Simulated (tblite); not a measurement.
Molecular dynamics, with input and output: C3H4ClN3

The run: molecular dynamics of C3H4ClN3, SMILES Cn1cnnc1Cl. Method and program: GFN2-xTB Langevin dynamics, gas phase (tblite 0.8.0).

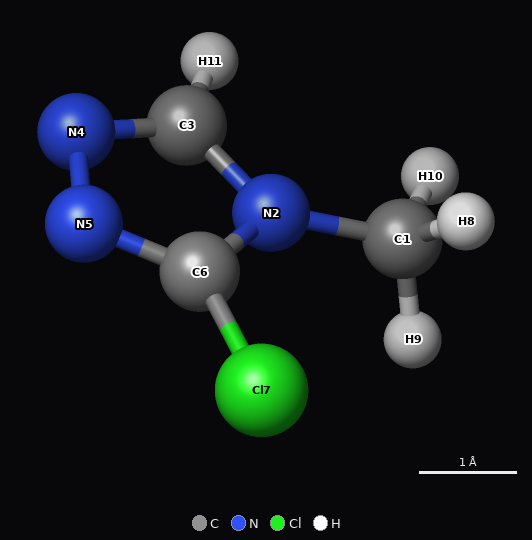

The starting structure (ball-and-stick view, seen at a tilt; atoms are numbered from 1 in the order of the input). Bond lengths as drawn: C–Cl 1.69 Å, C–H 1.07 to 1.09 Å, C–N 1.30 to 1.43 Å and N–N 1.34 Å.

**Input file**
```
{"job": {"dt": 1.5, "steps": 8000, "equilibration": 400, "friction": 0.005, "h_mass": 4.0, "temperature": 300, "xc": "GFN2-xTB", "basis": "xTB", "kind": "md"}, "charge": 0, "multiplicity": 1}
C     -1.413206    -0.128570     0.040236
N      0.018974    -0.063606     0.000111
C      0.940026    -1.055642     0.143492
N      2.144627    -0.582022     0.042988
N      2.061368     0.738686    -0.169720
C      0.797698     1.043822    -0.194821
Cl     0.122090     2.573821    -0.431480
H     -1.793448     0.494510     0.851501
H     -1.830281     0.232562    -0.901254
H     -1.717372    -1.160664     0.201066
H      0.691221    -2.082215     0.314027
```

The first line tells a small driver script what to run in tblite; the rest is the geometry in Å.

Hardware: 1 CPU thread, shared host.

Launched with:
```bash
OMP_NUM_THREADS=1 python <driver script> task.json out
```

**Output**
```
t/fs     T/K   E - E0/eV
     0.0    249.7     0.0000
   525.0    285.0     0.4425
  1050.0    255.4     0.3913
  1575.0    289.5     0.3199
  2100.0    410.2     0.3881
  2625.0    347.8     0.2831
  3150.0    242.4     0.2055
  3675.0    409.0     0.2673
  4200.0    362.7     0.4727
  4725.0    374.1     0.2904
  5250.0    436.1     0.2383
  5775.0    294.8     0.1525
  6300.0    340.9     0.3328
  6825.0    231.1     0.4681
  7350.0    382.3     0.3960
  7875.0    312.5     0.4906
  8400.0    280.3     0.4592
  8925.0    422.6     0.2707
  9450.0    204.0     0.3128
  9975.0    318.5     0.4616
 10500.0    209.2     0.3132
 11025.0    312.8     0.3067
 11550.0    229.4     0.3030
 12075.0    420.4     0.4395
 12600.0    297.9     0.3992
```

**Trajectory as extended XYZ (Å, eV, eV/Å), 19 of the 25 frames kept, from step=0 to step=8400**
```
11
Properties=species:S:1:pos:R:3:forces:R:3 step=0 time_fs=0.0 energy=-592.64060 temperature=249.7
C    -1.4132   -0.1286    0.0402    0.0000  -0.0010   0.0000
N     0.0190   -0.0636    0.0001    0.0000   0.0000   0.0000
C     0.9400   -1.0556    0.1435    0.0010   0.0000  -0.0030
N     2.1446   -0.5820    0.0430    0.0010  -0.0010   0.0020
N     2.0614    0.7387   -0.1697   -0.0010  -0.0020  -0.0010
C     0.7977    1.0438   -0.1948   -0.0010   0.0000  -0.0010
Cl    0.1221    2.5738   -0.4315    0.0010   0.0020   0.0010
H    -1.7934    0.4945    0.8515   -0.0010   0.0010   0.0000
H    -1.8303    0.2326   -0.9013    0.0000   0.0010   0.0000
H    -1.7174   -1.1607    0.2011    0.0000  -0.0020   0.0000
H     0.6912   -2.0822    0.3140    0.0010   0.0010   0.0020
11
Properties=species:S:1:pos:R:3:forces:R:3 step=350 time_fs=525.0 energy=-592.19809 temperature=285.0
C    -1.5045   -0.2574    0.8676    1.8570   0.5670  -0.7290
N    -0.2040    0.2972    0.5274   -0.2500   0.5020   0.0400
C     1.0668   -0.1751    0.6276    1.0700   0.0360  -0.2500
N     1.9810    0.6566    0.1518   -3.4490   0.7880  -0.3920
N     1.2093    1.7754   -0.3348    1.3690  -2.0860   1.3210
C    -0.0292    1.5106   -0.0486    0.9720   0.7970  -0.6390
Cl   -1.2553    2.6181   -0.3983   -0.3000  -0.1590   0.0550
H    -1.3026   -1.2352    1.1810   -0.2170  -1.3480   0.7840
H    -2.0171    0.3750    1.5272   -0.4330   0.6460   1.4500
H    -2.0795   -0.2389   -0.0076   -0.9050  -0.3130  -1.5090
H     1.2183   -1.1776    1.0252    0.2850   0.5710  -0.1320
11
Properties=species:S:1:pos:R:3:forces:R:3 step=1050 time_fs=1575.0 energy=-592.32066 temperature=289.5
C     0.3734    0.7235    0.2477    0.4420  -1.6990   0.9600
N     0.4898    0.9038   -1.1438    0.1840   1.5050   0.0650
C     1.4869    0.4818   -1.9666   -0.4270  -0.2530   0.3130
N     1.2427    0.8095   -3.1930   -0.4740  -0.1640   0.1840
N     0.0889    1.4724   -3.1758   -0.3810   1.5490  -1.6080
C    -0.3097    1.6591   -1.9597   -0.3490  -0.7270   0.2780
Cl   -1.6461    2.6044   -1.3866    0.7610  -0.7140  -0.3800
H     1.3749    0.6242    0.6969   -0.2890   0.6710   0.0580
H    -0.3098    1.3791    0.7777    0.3180   0.4320  -0.3190
H    -0.0289   -0.2865    0.3688   -0.3570  -0.2480   0.2650
H     2.2955   -0.0967   -1.6214    0.5700  -0.3530   0.1850
11
Properties=species:S:1:pos:R:3:forces:R:3 step=1400 time_fs=2100.0 energy=-592.25253 temperature=410.2
C     1.5564    1.1155   -0.7943    0.6950   0.1830   0.4850
N     1.1444    1.2433   -2.1533   -2.3070  -0.5800  -1.3670
C     1.7981    1.1507   -3.3389    0.0440   1.4300  -0.3160
N     1.0495    1.4805   -4.3771    0.8380  -0.6030   1.1800
N    -0.1796    1.6544   -3.9166   -0.4900  -0.1590   0.2210
C    -0.1634    1.4878   -2.6287    0.5310  -0.2500   0.4280
Cl   -1.5591    1.3453   -1.6851    0.1810   0.2370   0.2010
H     1.8037    2.1482   -0.4717    0.5870  -0.6100   0.0790
H     0.7397    0.8408   -0.1343   -0.3720  -0.3310  -0.2470
H     2.3794    0.3510   -0.6487   -0.7260   1.1410  -0.3510
H     2.8450    1.1928   -3.3304    1.0200  -0.4560  -0.3150
11
Properties=species:S:1:pos:R:3:forces:R:3 step=1750 time_fs=2625.0 energy=-592.35747 temperature=347.8
C     2.6387    1.2505   -1.9051    0.1690   1.1570   0.0820
N     1.3857    1.5556   -2.5828    1.7640  -0.8800   0.6280
C     1.1957    2.2877   -3.7441    0.6100  -0.8230   1.9450
N    -0.0529    2.3369   -3.9600   -1.7860   0.1180  -1.5700
N    -0.7165    1.5964   -3.0836   -0.5810   0.0920   0.6650
C     0.1450    1.1413   -2.2108   -0.4820   0.0660  -0.0670
Cl   -0.3067    0.2753   -0.7641    0.6400   0.5250  -1.0750
H     2.4850    0.8949   -0.9025   -0.5730  -0.3860   0.3470
H     3.3210    0.5517   -2.3892   -0.3930   0.0490  -0.4430
H     3.1572    2.2097   -1.7586    0.1440  -0.1470  -0.2830
H     1.9553    2.7662   -4.2918    0.4880   0.2310  -0.2300
11
Properties=species:S:1:pos:R:3:forces:R:3 step=2450 time_fs=3675.0 energy=-592.37326 temperature=409.0
C     2.7650    2.2322   -1.9868    0.8930   0.6450  -1.7960
N     1.8951    1.4948   -2.8436   -0.2720  -0.6760  -0.7840
C     1.3528    1.8773   -4.0374   -0.2890  -0.8570  -0.0430
N     0.6056    0.9193   -4.5322   -0.1780   0.3880   1.3140
N     0.5572   -0.0667   -3.6077    0.4290  -0.9320  -1.0200
C     1.4148    0.1850   -2.6782    0.0920   1.4810   0.7790
Cl    1.8667   -0.7355   -1.2764   -0.3850   0.5150  -0.9150
H     3.4417    1.5276   -1.5640    0.6440  -0.3680   0.5790
H     3.3605    2.9865   -2.6111   -0.8490  -0.8670   0.8830
H     2.1807    2.7097   -1.2448   -0.3420   0.6720   0.8360
H     1.4701    2.8181   -4.5343    0.2570  -0.0020   0.1670
11
Properties=species:S:1:pos:R:3:forces:R:3 step=2800 time_fs=4200.0 energy=-592.16791 temperature=362.7
C     2.6119    3.0856   -2.1306    0.7840   0.5950  -3.0070
N     2.5470    2.0467   -3.1746   -0.6960   3.2650  -0.6900
C     2.1251    2.3324   -4.4811   -0.0540  -0.4230   1.2070
N     1.8748    1.2426   -5.1053    1.3750  -1.5740   0.0730
N     2.2883    0.1839   -4.3135   -0.8650   1.6310   0.8170
C     2.5963    0.7390   -3.1428    0.1440  -2.8160  -0.2290
Cl    3.0012   -0.0877   -1.6575   -0.1480   0.3500  -1.0040
H     3.3881    3.8402   -2.5447   -1.0840  -0.9970   1.1200
H     1.6329    3.5693   -2.0843    0.2200  -0.0520   0.2290
H     2.8909    2.5818   -1.2594    0.4820  -0.2170   1.4100
H     2.0185    3.3111   -4.8823   -0.1570   0.2380   0.0730
11
Properties=species:S:1:pos:R:3:forces:R:3 step=3150 time_fs=4725.0 energy=-592.35019 temperature=374.1
C     3.1850    2.4528   -2.5691    0.2080  -0.2300  -0.0160
N     2.7609    1.4398   -3.5226    0.4960  -0.5070   0.7810
C     2.4546    1.5516   -4.8174   -0.3730   0.0250  -1.5310
N     2.2597    0.3768   -5.4020   -0.0470   1.4850   0.5420
N     2.4389   -0.5540   -4.4719    0.5900   0.3710   0.6520
C     2.7985    0.0714   -3.3793   -0.3340  -0.4410   0.5510
Cl    3.2236   -0.6644   -1.9040   -0.1030   0.1120  -0.1450
H     2.9856    3.4943   -2.8971   -0.5820  -0.9040   0.3010
H     2.9188    2.1766   -1.5378   -0.8650   0.3590  -0.4940
H     4.2488    2.4106   -2.4796    1.2050  -0.0940  -0.3420
H     2.4278    2.5241   -5.2714   -0.1970  -0.1770  -0.3010
11
Properties=species:S:1:pos:R:3:forces:R:3 step=3850 time_fs=5775.0 energy=-592.48808 temperature=294.8
C     2.0146    2.4639   -3.1850    1.3290   0.8480  -1.8210
N     2.3840    1.1141   -3.0429   -0.4470  -0.5080   0.5000
C     1.8697   -0.0006   -3.6233    0.9750  -0.5510   0.8330
N     2.3334   -1.0647   -3.0322    0.2900   0.0700   0.5480
N     3.1319   -0.6733   -1.9794   -0.8810  -0.6060  -1.3570
C     3.1232    0.6120   -2.0219    0.4750   0.3260   0.6540
Cl    3.9054    1.6277   -0.9200    0.0940   0.1110   0.0340
H     1.3700    2.8134   -2.4238   -0.6040   0.2990   0.8480
H     2.9582    3.0562   -3.2138   -0.6140  -0.0500   0.2130
H     1.5488    2.5768   -4.1694   -0.1420   0.1080   0.1460
H     1.2432    0.0094   -4.4643   -0.4740  -0.0470  -0.5980
11
Properties=species:S:1:pos:R:3:forces:R:3 step=4200 time_fs=6300.0 energy=-592.30778 temperature=340.9
C     1.6608    1.8032   -3.1683    0.6960   0.9860  -0.7480
N     2.0601    0.4396   -3.0586   -2.1180  -1.2000   0.6390
C     1.2690   -0.7005   -2.8648   -0.6680   1.2330   0.1400
N     2.0075   -1.6648   -2.4326   -1.4410  -1.3770  -0.3050
N     3.2576   -1.2963   -2.3792    0.6900   1.1050  -0.2180
C     3.2705   -0.0308   -2.7456    0.9750  -0.7790   0.5150
Cl    4.6400    0.8981   -2.7551    0.7810   0.6780  -0.1040
H     0.5827    2.0342   -3.2574    0.6000  -0.7830  -0.3140
H     1.9948    2.3832   -2.3030    0.1490  -0.1880   0.1350
H     2.2630    2.1588   -4.0307   -0.7190   0.4190   0.1970
H     0.1737   -0.6904   -2.9800    1.0550  -0.0940   0.0610
11
Properties=species:S:1:pos:R:3:forces:R:3 step=4550 time_fs=6825.0 energy=-592.17247 temperature=231.1
C     0.9603    0.6006   -2.9631   -0.3610   0.6050  -0.3950
N     1.5620   -0.7224   -2.8939    0.2850   3.5450   0.0270
C     1.0738   -1.9455   -2.9770    0.1830  -2.0590  -0.4380
N     2.0562   -2.7890   -2.6867   -0.3120  -0.3240  -0.4750
N     3.1846   -2.1016   -2.4107   -0.6810  -1.5470  -0.0370
C     2.8836   -0.8690   -2.5412   -0.2170   1.2050   0.8880
Cl    3.8112    0.4183   -1.8713   -0.2320  -0.1940  -0.6250
H     0.8332    1.0517   -1.9932   -0.0160  -0.3180   0.9340
H     1.5815    1.4046   -3.4462   -0.3690  -1.2990  -0.2930
H    -0.0609    0.5537   -3.3737    0.5660  -0.1040  -0.2890
H     0.0826   -2.2618   -3.3730    1.1560   0.4890   0.7030
11
Properties=species:S:1:pos:R:3:forces:R:3 step=5250 time_fs=7875.0 energy=-592.15004 temperature=312.5
C    -2.1084   -0.3139   -2.1252   -1.0600  -1.3530  -0.4570
N    -0.8915   -1.0803   -1.9064   -1.7810  -0.8590   0.6150
C    -0.7129   -2.3423   -1.2721    0.8260   2.2580  -1.3840
N     0.5331   -2.6569   -1.4310    0.0730  -0.9330   1.7380
N     1.2126   -1.6781   -1.9914   -0.1130  -0.2460  -1.0760
C     0.3311   -0.7833   -2.3563    0.6410  -0.8990   0.6800
Cl    0.6712    0.4756   -3.3149    0.3420   1.7490  -1.0200
H    -2.6700   -0.2858   -1.1595    0.1930  -0.1330  -0.8990
H    -1.8780    0.6976   -2.4248    0.2240   0.1460  -0.0690
H    -2.7669   -0.7943   -2.9958    1.2400   0.7870   1.8420
H    -1.4120   -2.7792   -0.6246   -0.5860  -0.5160   0.0300
11
Properties=species:S:1:pos:R:3:forces:R:3 step=5600 time_fs=8400.0 energy=-592.18143 temperature=280.3
C    -1.9702    0.5116   -0.9385    1.2730   0.9240  -2.4850
N    -0.9610   -0.5480   -1.0191   -1.9340   1.7990  -0.6070
C    -0.4399   -1.4508   -0.1871    0.7270  -0.3370   1.6800
N     0.6498   -1.9565   -0.6872   -0.4410  -0.3930  -0.5870
N     0.7748   -1.4772   -1.9476    1.1800  -0.8640   0.4390
C    -0.1790   -0.6457   -2.1286   -0.0350  -0.1130   0.5920
Cl   -0.5112    0.2423   -3.4561   -0.1410   0.8080  -1.4230
H    -2.4084    0.5911   -0.0243   -1.3010  -0.4560   2.5980
H    -1.4719    1.5477   -1.0432   -0.3500  -1.4880  -0.3210
H    -2.7600    0.4329   -1.7417    0.9510  -0.1370   0.7270
H    -0.7783   -1.6806    0.8237    0.0720   0.2580  -0.6120
11
Properties=species:S:1:pos:R:3:forces:R:3 step=5950 time_fs=8925.0 energy=-592.36986 temperature=422.6
C    -2.3749    0.0751    0.6992   -1.9350  -1.6210   0.7360
N    -1.1024   -0.4806    0.5389    0.5210   0.0560  -1.8750
C    -0.4035   -1.3176    1.2963    1.4590  -0.0480   0.7660
N     0.8074   -1.4951    0.8164   -0.6320  -0.4570  -0.0720
N     0.8734   -0.8737   -0.3599   -0.6220   0.2020  -0.1360
C    -0.2926   -0.2968   -0.5620    1.0870   0.2870   0.6180
Cl   -0.6158    0.8018   -1.8128   -0.1810  -0.2270   0.0550
H    -2.3495    0.8027    1.5001   -0.1850   0.4730  -0.0960
H    -2.6792    0.4475   -0.2792   -0.2950   0.2520   0.3650
H    -3.0927   -0.7731    1.0600    0.8560   1.3610  -0.7050
H    -0.7398   -1.6471    2.2460   -0.0730  -0.2770   0.3460
11
Properties=species:S:1:pos:R:3:forces:R:3 step=6650 time_fs=9975.0 energy=-592.17899 temperature=318.5
C    -0.9307   -1.6077    0.7739   -1.6370  -1.3750  -0.0740
N     0.2532   -0.7878    0.6505   -2.3160  -1.8330  -0.4230
C     1.0342   -0.3407    1.6512   -0.1500  -0.3840  -0.0070
N     1.9177    0.4408    1.1616    1.2760   1.4150  -0.9110
N     1.7153    0.5719   -0.2043    1.3400   0.2910   1.9160
C     0.7390   -0.2000   -0.4674   -1.0220  -0.0350  -1.0130
Cl    0.0240   -0.3264   -2.0164    0.0480  -0.2270   0.4140
H    -1.8883   -1.0399    0.4943    1.3770  -0.4350   0.4840
H    -1.0173   -2.5788    0.0826    0.8340   1.9770   1.3320
H    -1.0122   -1.9416    1.8668    0.0650   0.3970  -1.5640
H     0.9047   -0.6600    2.6700    0.1840   0.2090  -0.1530
11
Properties=species:S:1:pos:R:3:forces:R:3 step=7000 time_fs=10500.0 energy=-592.32738 temperature=209.2
C     0.5656   -1.9432    0.6327   -0.6130   1.4620   0.2790
N     0.9438   -0.5335    0.6888    0.4510  -0.2970   0.7480
C     1.6514    0.0936    1.7006    0.1600  -1.4760   0.7060
N     2.0453    1.2731    1.3751   -0.5840  -0.4490  -0.7440
N     1.5826    1.4572    0.1410    0.0010   1.3950  -1.4610
C     0.9530    0.3993   -0.3086    0.5080   0.6570   1.8690
Cl    0.0370    0.2953   -1.6804   -0.2070  -0.1510  -0.7250
H    -0.2280   -1.9964   -0.1511    0.9950  -0.5070   0.4090
H     1.5043   -2.4727    0.5296   -0.2710  -0.5940  -0.5930
H     0.1345   -2.1949    1.6044   -0.0870  -0.1210  -0.1090
H     1.9368   -0.3922    2.6295   -0.3540   0.0810  -0.3780
11
Properties=species:S:1:pos:R:3:forces:R:3 step=7350 time_fs=11025.0 energy=-592.33395 temperature=312.8
C     0.1205   -1.1554    0.7949   -1.3570   0.6490  -0.7330
N     0.9636   -0.0326    0.9081    1.6000   2.4700  -0.7960
C     1.7382    0.3706    1.9603    0.1110   0.9190  -1.1020
N     2.3274    1.5276    1.7210   -0.1970  -1.1680   0.5660
N     1.9930    1.9371    0.5077   -0.9760  -1.0800  -0.4540
C     1.1738    1.0437   -0.0247    0.8810  -0.3150   2.5220
Cl    0.4199    1.2882   -1.4614   -0.5840  -0.3210  -0.8930
H    -0.2770   -1.4593    1.7427    0.0810  -0.1560   0.6960
H    -0.7337   -0.7471    0.2310   -0.0660  -0.6390  -0.2220
H     0.5455   -2.0068    0.2902    0.3370  -0.1630  -0.2650
H     1.8227   -0.2268    2.8214    0.1700  -0.1960   0.6800
11
Properties=species:S:1:pos:R:3:forces:R:3 step=8050 time_fs=12075.0 energy=-592.20106 temperature=420.4
C     2.1698   -1.3596    1.1944    0.6790   2.9640   1.1350
N     2.0363    0.1129    1.0343    0.3670  -2.2380  -1.9200
C     2.3356    1.0393    1.9285   -0.3930  -0.0530   2.8250
N     2.3442    2.2368    1.4500   -0.0470  -0.2580  -0.2600
N     2.1259    2.0800    0.1518    0.1510   0.5840  -1.5720
C     2.0046    0.8070   -0.1472   -0.3160   1.1800   0.6790
Cl    1.7712    0.2222   -1.7187   -0.0160  -0.1830   0.3750
H     2.0753   -1.7422    0.2402   -0.5850  -1.1460  -1.6780
H     3.2102   -1.4515    1.5016   -0.1030  -0.6800   0.4490
H     1.4283   -1.6254    1.9248   -0.0190  -0.6420   0.1520
H     2.3594    0.7237    2.9671    0.2810   0.4720  -0.1840
11
Properties=species:S:1:pos:R:3:forces:R:3 step=8400 time_fs=12600.0 energy=-592.24140 temperature=297.9
C     2.8259   -1.3025    1.4781   -3.0140   1.7210  -0.5590
N     2.3133    0.0592    1.0930    1.1200  -0.8040   1.5070
C     2.2859    1.1628    1.8832    0.8200   0.2840   1.1210
N     1.7565    2.2041    1.3170    0.5250  -0.9960  -0.6960
N     1.4663    1.7948    0.0612   -0.9310   0.7820  -0.1390
C     1.7569    0.5469   -0.0286    0.1540  -1.0850  -1.5960
Cl    1.6743   -0.4639   -1.4186   -0.1780   0.3890   0.2960
H     3.6851   -1.5651    0.9697    1.8110  -0.1730  -0.9100
H     2.8910   -1.4254    2.5347    0.2690   0.4060   0.6620
H     2.0227   -1.9461    1.1476   -0.1940  -0.5660  -0.1800
H     2.8679    1.1809    2.7796   -0.3830   0.0410   0.4940
```

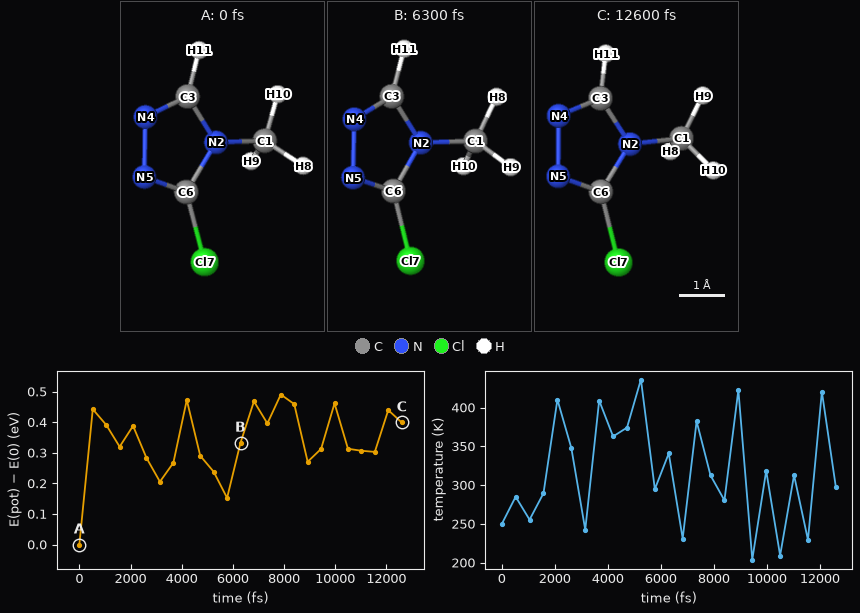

Frames of the molecular dynamics (ball-and-stick, seen at a tilt) above the curves, on which the letters mark them. The trajectory kept here has 25 frames over 12600 fs. The temperature starts at 250 K, ranges from 204 to 436 K and averages 305 K over the second half. The potential energy ends 0.399 eV above its first value. After an unweighted best fit of the last frame on the first, the root-mean-square displacement is 0.96 Å, and H9 has moved furthest (1.84 Å).

**Summary**

```csv
quantity,value
outcome,finished
mean temperature over the second half,305 K
trajectory,"25 frames kept, 12600 fs"
wall time,43 s
peak memory,0.34 GiB
```

Hardware used: one thread of Arm Neoverse V1. The machine was shared with other jobs.
